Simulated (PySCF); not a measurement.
# C2H4O2, SMILES `CC(=O)O`: electronic structure

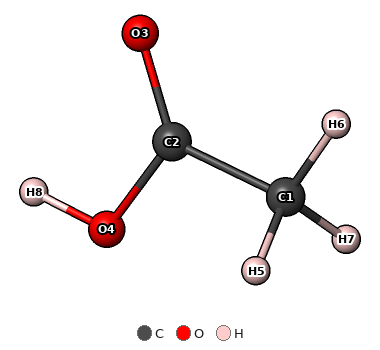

The molecule, with its atoms numbered as below. No frequency check shows the geometry to be a minimum.

Coordinates in Å:

```
C1       1.3891   -0.1263    0.0000
C2      -0.0907    0.1257    0.0001
O3      -0.6238    1.2009   -0.0000
O4      -0.7864   -1.0208    0.0000
H5       1.6526   -0.7121    0.8772
H6       1.9246    0.8174    0.0046
H7       1.6536   -0.7035   -0.8826
H8      -1.7391   -0.8390   -0.0003
```

### 1. Bonding charge

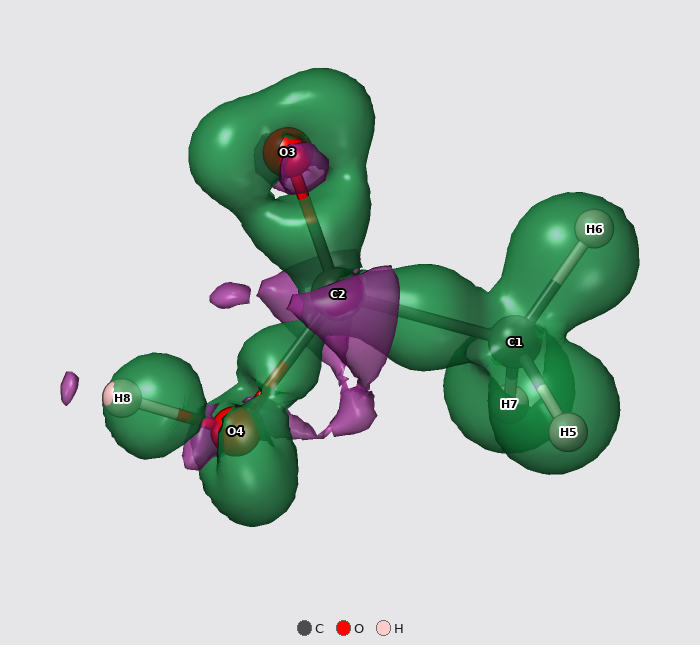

Deformation density (molecule less spherical, spin-averaged free atoms at the same positions), surfaces at ±0.12 e/Å³; green: gain, purple: loss.

Computed with PySCF, LDA (SVWN)/def2-SVP, geometry: GFN2-xTB.

Question: Describe the bonding that the map shows.

Answer: O4–H8: +0.70 e/Å³ at the bond critical point (bond length 0.97 Å, Mayer order 0.9). C1–H6: +0.67 e/Å³ at the bond critical point (bond length 1.08 Å, Mayer order 1.0). C1–H5 and C1–H7: +0.64 e/Å³ at the bond critical point (bond length 1.09 Å, Mayer order 0.9). C2–O3: +0.63 e/Å³ at the bond critical point (bond length 1.20 Å, Mayer order 2.2). C1–C2: +0.48 e/Å³ at the bond critical point (bond length 1.50 Å, Mayer order 1.0). C2–O4: +0.24 e/Å³ at the bond critical point (bond length 1.34 Å, Mayer order 1.2). In all, 1.7 electrons gather in the regions of gain relative to the promolecule.

Question: Where do the Hirshfeld charges lie?

Answer: The highest Hirshfeld charge is on C2 (+0.19 e), the lowest on O3 (−0.26 e).

### 2. Local ionisation energy

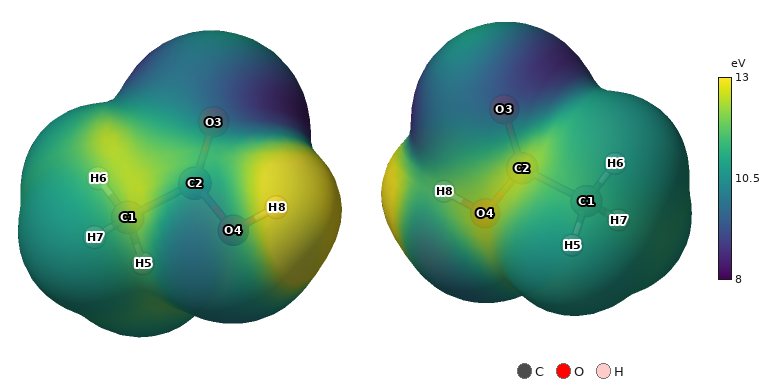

Average local ionisation energy on the surface of electron density 0.001 a.u. (back view left, front view right).

Question: Locate the minima of the map.

Answer: The lowest value is 8.3 eV, near O3 (1.80 Å) and H8 (1.94 Å). Further minima include 9.9 eV, 1.8 Å from O4, and at like points elsewhere; 10.6 eV, 1.3 Å from H5, and at like points elsewhere. For comparison, the highest occupied orbital lies at −6.2 eV.

Question: What volume does the surface enclose, and what is the dipole moment?

Answer: About 76 Å³; the dipole moment is 1.7 D.

### 3. Removing or adding an electron

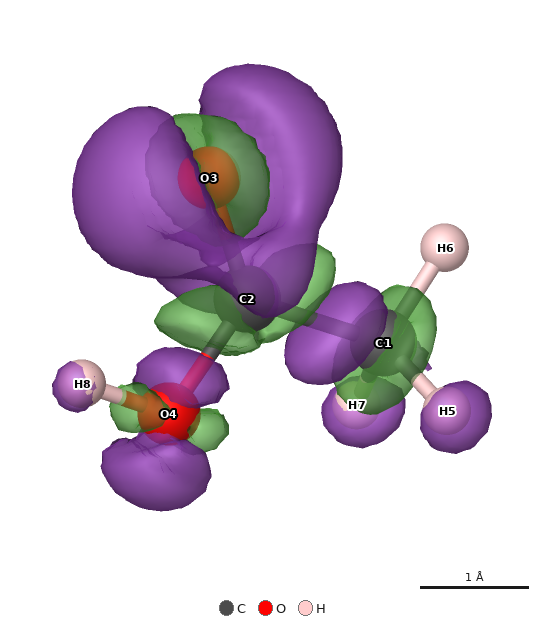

Fukui function f⁻ = ρ(N) − ρ(N−1) at fixed geometry, surfaces at ±0.04 e/Å³ (purple positive, green negative).

PySCF calculation, HF/6-31+G*, gas phase; geometry: GFN2-xTB.

Question: Which atoms respond most to the removal of an electron?

Answer: f⁻ (Hirshfeld-condensed) is largest on O3 (0.48); the vertical ionisation energy is 9.47 eV. Condensed values hint at sites of electrophilic attack but needn't mark the atom that reacts. Orbital relaxation makes it negative in places (0.32 e in all).

```tsv
atom	f⁻	charge
C1	+0.07	−0.07
C2	+0.14	+0.26
O3	+0.48	−0.35
O4	+0.13	−0.23
H5	+0.05	+0.06
H6	+0.03	+0.06
H7	+0.05	+0.06
H8	+0.05	+0.22
```

### 4. Localised orbitals

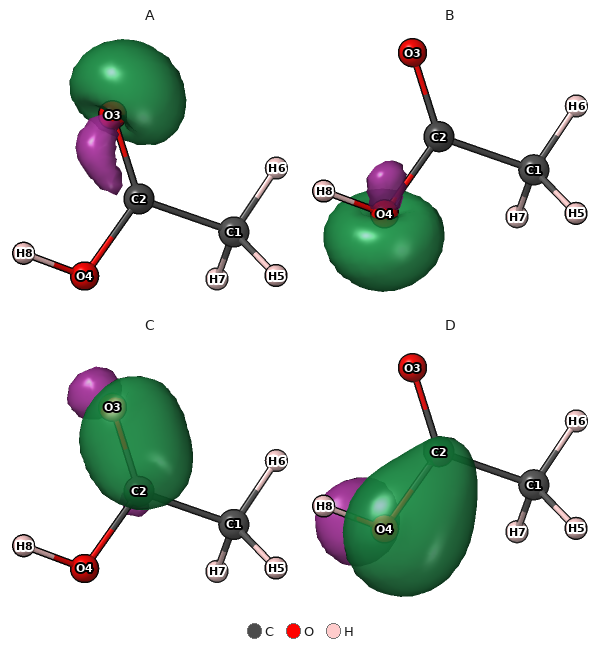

Localised orbitals, occupied; each surface holds about 80 % of the orbital's density. Energies are diagonal elements of the Fock matrix.

PySCF calculation, PBE0/cc-pVDZ, gas phase; geometry: GFN2-xTB.

Question: Name the orbitals, with their atomic make-up and energies.

Answer: By panel:
- A: lone pair on O3 (sp1.7-type) (O3 96 %, C2 4 %; −13.2 eV)
- B: lone pair on O4 (sp1.6-type) (O4 97 %; −14.6 eV)
- C: bent (banana) bond O3–C2 (O3 65 %, C2 35 %; −17.6 eV)
- D: lone pair on O4 (sp5.2-type) (O4 88 %, C2 10 %; −13.6 eV)

Question: Which localisation scheme gives orbitals like these: Pipek–Mezey, IBO or Foster–Boys?

Answer: Foster–Boys: it mixes σ and π into equivalent bent bonds, while the other two keep them apart.

### 5. Stretching a bond

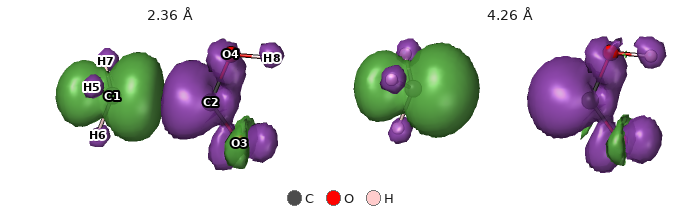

Rigid stretch of the C1–C2 bond. Broken-symmetry UHF spin density at ±0.03 e/Å³ (purple: α, green: β).

PySCF calculation, 6-31G* basis, gas phase; geometry: GFN2-xTB.

Question: How does the broken-symmetry solution share the spin, and how far is it from a pure singlet?

Answer: At 4.26 Å excess α spin lies mostly on C2 and excess β on C1; the two could be swapped at no cost. ⟨S²⟩ is 0.59 at 2.36 Å and 1.02 at 4.26 Å, against 0 for a pure singlet and 1 for an equal mix of singlet and triplet.

Question: Where does the UHF solution part from RHF?

Answer: Between 2.05 Å (⟨S²⟩ = 0, the two coincide) and 2.36 Å (⟨S²⟩ = 0.59); at 4.26 Å ⟨S²⟩ is 1.02 and UHF lies 5.0 eV below RHF.

Question: How much energy does the stretch cost?

Answer: By CASSCF, 4.4 eV from the lowest point of the scan (1.52 Å) to 4.26 Å; RHF gives 8.8 eV from its own lowest point. The fragments aren't relaxed and dynamic correlation is missing, so this isn't a bond dissociation energy.

The PySCF runs shown took 4.9 s, 6.1 s, 5.3 s and 47 s on 1 thread of Intel(R) Xeon(R) Platinum 8488C (Sapphire Rapids), on a shared host.
